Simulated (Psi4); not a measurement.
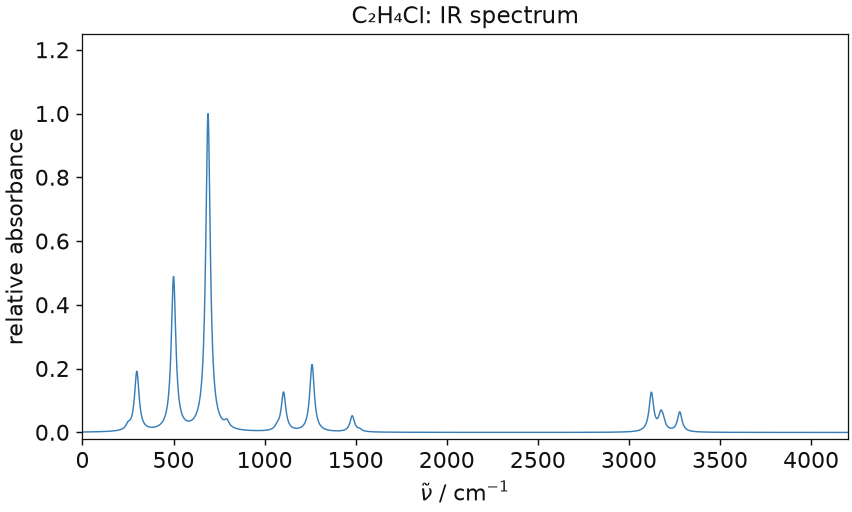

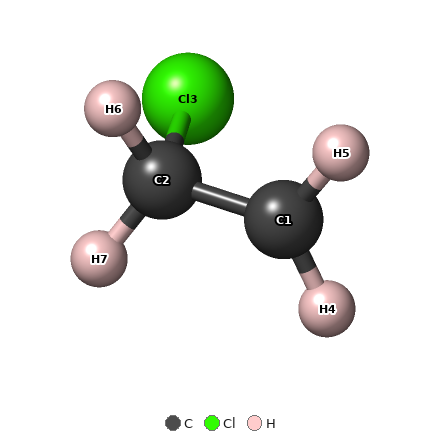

Infrared spectrum of C₂H₄Cl, SMILES [CH2]CCl, doublet. Unscaled harmonic wavenumbers and double-harmonic intensities, B3LYP/6-31+G(d), Psi4 1.11, at a geometry relaxed at this level, isolated molecule. Lorentzian lines of 30 cm⁻¹ full width. Close modes add up in the curve.

> Which lines are the most intense?

689.2 cm⁻¹ (92.3 km/mol), 499.9 cm⁻¹ (44.7 km/mol) and 1260.3 cm⁻¹ (19.5 km/mol).

> Which is the highest mode?

3279.0 cm⁻¹ (5.8 km/mol).

> List the modes.

```tsv
cm⁻¹	km/mol
250.8	1.4
298.3	17.3
499.9	44.7
689.2	92.3
792.6	1.9
1069.5	1.0
1103.7	11.3
1260.3	19.5
1265.3	0.0
1480.9	4.7
1521.3	0.6
3123.2	11.2
3174.9	4.2
3187.2	2.2
3279.0	5.8
```

Note: double-zeta basis.

Cost: the Psi4 run behind this (7 atoms in its input) took 9.4 min on one thread of AMD EPYC 7R43 (Zen 3). The command was `psi4 -i c2h4cl.in -o c2h4cl.out -n 1`. The host was shared with other jobs, which can slow a run.
